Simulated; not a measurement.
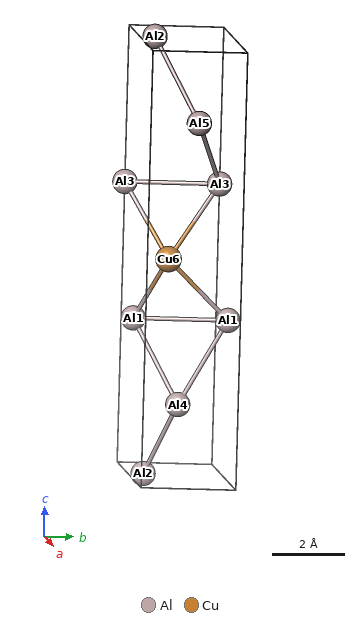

**Figure 1.** The structure as given in the input (ball-and-stick view of the reduced cell, seen slightly off an axis; atoms are numbered from 1 in the order of the input). An atom can appear more than once, as a periodic image. Near neighbours in the periodic cell (some may lie outside the picture): Al has 9 Al at 2.75 to 2.76 Å and 3 Cu at 2.54 to 2.55 Å; Al has 12 Al at 2.75 to 2.79 Å; Cu has 6 Al at 2.54 to 2.55 Å and 6 Cu at 2.75 Å.

**Al₅Cu: single-point calculation**

The run: single-point calculation of Al₅Cu (6 atoms in the cell). Method and program: DFT, PBE, plane waves, PAW.

The structure was made by a generator, so it may or may not be a known phase. The run did not end well. Figures and captions count atoms from 1; the log counts them from 0 in places.

### Input file
```yaml
crystal:
  lattice:
    - [2.3842057124, -1.3763942001, 0.0264018816]
    - [2.3842057124, 1.3763942001, 0.0264018816]
    - [-1.7664818471, 0.0, 12.9990672585]
  atoms:
    - { symbol: Al, position: [0.3014577523, 0.3014577523, 0.6523890993] }
    - { symbol: Al, position: [0.41604266, 0.41604266, 0.0009084893] }
    - { symbol: Al, position: [0.1990733022, 0.1990733022, 0.3469348778] }
    - { symbol: Al, position: [0.6912334458, 0.6912334458, 0.8253692012] }
    - { symbol: Al, position: [0.8077216505, 0.8077216505, 0.1747564636] }
    - { symbol: Cu, position: [0.5840122108, 0.5840122108, 0.4996418685] }
basis:
  ecutwfc: 420
kpoints:
  mp_grid: { grid: [16, 16, 4] }
hamiltonian:
  xc: pbe
scf:
  occupations: { method: fermi_dirac, width: 5.0 }
  max_iter: 80
output:
  forces: true
  eigenvalues: true
  stress: true
```

Launched with:
```bash
dft run input.yaml --threads 4 --pin off --max-ram 8192MiB --backend cpu --events-out ev --progress --plain --runs-dir out
```

### Log
```
band count auto-derived: 161 (N_el = 34.0; filled up to band 17; 23 by the electrons, moments and atoms)
Engine: dft, aarch64-unknown-linux-gnu
Pseudopotentials: kind: paw
Pseudopotential: Al, paw, valence charge 3, recommended cutoff 420 eV (normal), Al.paw
Pseudopotential: Cu, paw, valence charge 19, recommended cutoff 420 eV (normal), Cu.paw
Functional definition: PBE
  parameter kappa = 0.804
  parameter beta = 0.06672455060314922
  exchange = pbe_x(kappa = kappa, mu = beta*pi^2/3)
  correlation = pbe_c(beta = beta)
Crystal: 6 atoms, lattice volume = 85.444 Å³
Basis set: ecut = 420 eV, 1657 PW (Γ), exchange–correlation on 40×40×180 points (8 copies of the dense FFT grid, shifted against one another)
Bands: 161, of which v1, the nominal top of the filled ones, is band 17 counted from 1 (16 counted from 0)
Symmetry: 2 space group operations
Space group: Cm (ITA 8), of the structure as read, at distance tolerance 4.4e-5 Å
k-points: 282 of 1024 (time reversal used)
Non-local potential: Al, projectors of the file, l = 0: 2, l = 1: 2, l = 2: 1
Non-local potential: Cu, projectors of the file, l = 0: 3, l = 1: 2, l = 2: 3, l = 3: 1
PAW form: soft (Blöchl's): semilocal exchange-correlation on the pseudo side does not see the compensation charge
PAW one-centre angular grid: Al, 110 points (default); XC on 64 Gauss nodes
PAW one-centre angular grid: Cu, 590 points (default); XC on 64 Gauss nodes
Initial density: superposition of atomic densities (neutral atoms: chi_scale 0, normalization atom), corrected by the library's trained network
Initial wavefunctions: pseudopotential atomic-orbital guess
Functional: x = pbe(κ = 0.804, μ = 0.2195149727645171), c = pbe(β = 0.06672455060314922)
SCF iter   1: F=—  HF=-9414.843565 eV  |F-HF|=—  |Δ(HF+E_count)|=         —  Δρ=3.19e-1  dr2=1.70e2  ethr=1.77e-3  ⟨swp⟩=6.6  Hψ=207187  notcnv=0
preconditioner: auto → none  [metal: Δε(μ)=0.002 eV  Ē_g=43.362 eV  σ=5.000 eV  W_gap=0.00  n_scr=8 (ndim 8)  ℏωp=20.5 eV  f_vac=0.000  D(μ)=2.39/eV (n_scr^D=8)  sad-step TF]
SCF iter   2: F=—  HF=-9411.674066 eV  |F-HF|=—  |Δ(HF+E_count)|=    3.17e0  Δρ=2.50e-1  dr2=1.16e2  ethr=1.77e-3  ⟨swp⟩=1.0  Hψ=52452  notcnv=0
SCF iter   3: F=—  HF=-9407.274612 eV  |F-HF|=—  |Δ(HF+E_count)|=    4.40e0  Δρ=1.47e-1  dr2=1.72e1  ethr=1.77e-3  ⟨swp⟩=1.0  Hψ=51143  notcnv=0
SCF iter   4: F=—  HF=-9405.368606 eV  |F-HF|=—  |Δ(HF+E_count)|=    1.91e0  Δρ=2.72e-2  dr2=2.38e0  ethr=1.77e-3  ⟨swp⟩=2.0  Hψ=66440  notcnv=0
SCF iter   5: F=—  HF=-9405.348076 eV  |F-HF|=—  |Δ(HF+E_count)|=   2.05e-2  Δρ=3.62e-3  dr2=2.89e-3  ethr=1.77e-3  ⟨swp⟩=1.4  Hψ=54814  notcnv=0
```

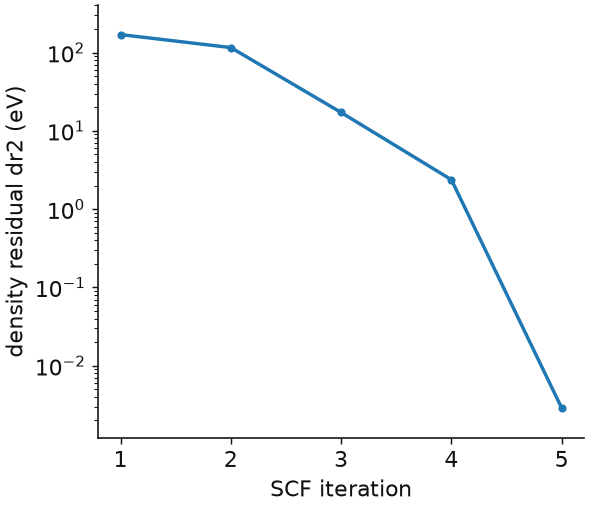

**Figure 2.** Convergence of the self-consistent field: density residual dr2 against the SCF iteration. The run ended after 5 iterations.

### Outcome

- outcome: stopped at the time limit
- space group (tolerance 0.01 Å): Cm (8)
- hardware: 4 threads of Arm Neoverse V2, 240 GiB of memory available, shared host
- wall time: 67 s (CPU time 4.4 min)
- peak memory: 3.2 GiB

### What went wrong

A setting was made wrong on purpose: a smearing of electronvolts (`scf.occupations`). So wide a smearing fills empty bands and washes out gaps and moments. The run was cut off by its time limit, so the output is incomplete.
